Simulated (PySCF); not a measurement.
System: C₃H₅FS, SMILES C=CSCF.

Simulated rotational absorption lines between 2 and 20 GHz at 3 K: rigid rotor with the equilibrium constants and dipole of one optimised conformer (PBE0-D3(BJ)/def2-SVP, PySCF), commonest isotopes; no centrifugal distortion, hyperfine structure, internal rotation or nuclear-spin weights; lines within 1 MHz of each other are summed. Lines of different type are drawn apart.

Q: What are the rotational constants, and what kind of rotor is it?

A: Rotational constants A, B, C = 5.516, 3.433, 2.287 GHz; Ray's κ = −0.29, an asymmetric top on the prolate side.

Q: Which dipole components drive the lines?

A:
|μa|, |μb|, |μc| = 0.38, 0.09, 1.41 D; c-type lines carry 91 % of the intensity in this range.

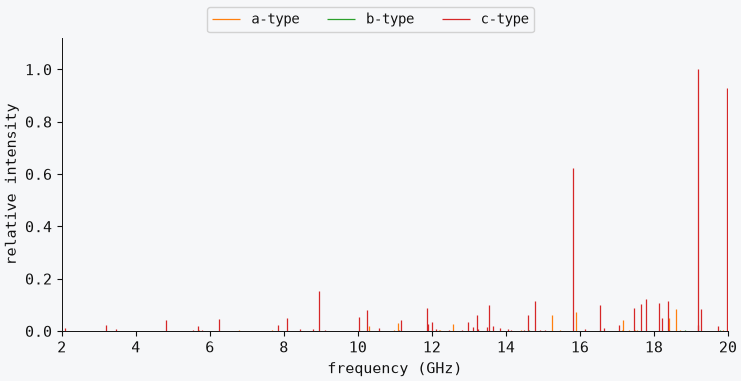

Caveats: coarse grid, loose stop and no frequency check, small forces are noise and the end may be a saddle.

The PBE0-D3(BJ)/def2-SVP geometry optimisation behind this (10 atoms in its input) took 20 s on one thread of Arm Neoverse V2, with a peak memory of 0.4 GiB. The host was shared, so the time is rough.
